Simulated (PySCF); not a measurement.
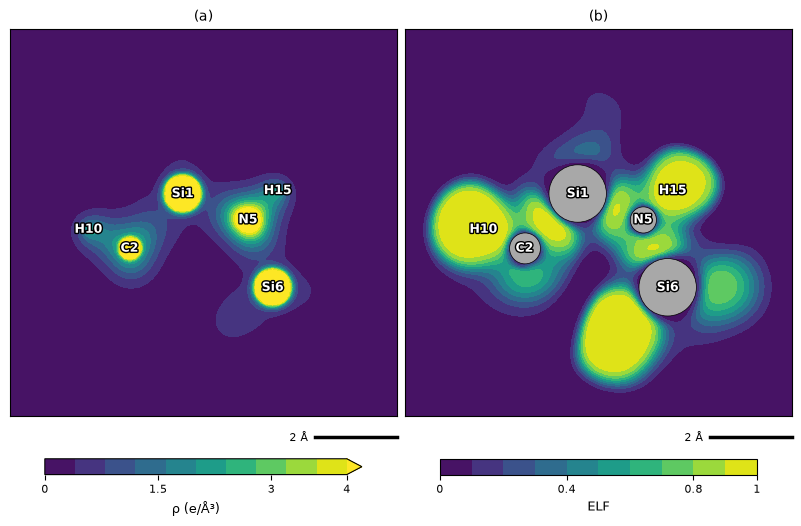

Figure 1: CH11FN2Si3 (SMILES C[Si](F)(N[SiH3])N[SiH3]). (a) electron density; (b) ELF on the plane of atoms Si1, N5 and Si6. Grey discs cover the atomic cores in the ELF map.

Geometry: PBE0-D3(BJ)/def2-SVP.

Computed with PBE0/pcSseg-1, SCF density, gas phase, non-relativistic (PySCF 2.14.0).

```xyz
18

Si   -0.2273    1.0612    0.0413
C     1.4725    1.4898    0.6446
N    -1.2977    0.4392    1.2432
Si   -1.7257   -1.2406    1.4288
N    -0.1843   -0.1149   -1.2205
Si    1.1454   -0.9082   -2.0240
F    -0.8912    2.4554   -0.4875
H     1.9917    0.6067    1.0467
H     2.0912    1.9272   -0.1529
H     1.3914    2.2308    1.4551
H    -1.7186    1.0901    1.8992
H    -0.5147   -2.1137    1.5048
H    -2.5028   -1.3652    2.6987
H    -2.5764   -1.7577    0.3095
H    -1.1058   -0.3872   -1.5597
H     0.8736   -0.9913   -3.4910
H     1.3758   -2.2999   -1.5240
H     2.3862   -0.1161   -1.7857
```

What does the map show?

- Atoms in the plane: Si, C, N and H.
- Si–N (1.73 Å): ρ at the midpoint is about 1.1 e/Å³; the ELF peaks at about 0.90 between the atoms (a polar covalent bond).
- C–Si (1.85 Å): ρ is about 1 e/Å³ halfway; the ELF peaks at about 0.95 between the atoms (a shared electron pair).
- N–H (1.02 Å): ρ is about 2.7 e/Å³ halfway; the ELF climbs to about 1 towards the hydrogen, as it does in any bond to H; an ordinary covalent bond to hydrogen.
- C–H (1.10 Å): ρ is about 1.9 e/Å³ halfway; the ELF climbs to about 1 towards the hydrogen: a covalent bond by its length.

Run time: the PBE0/pcSseg-1 NMR shielding run behind this (18 atoms in its input) took 39 s of wall time on one thread of Arm Neoverse V1, with a peak memory of 0.99 GiB. The host was shared with other jobs.
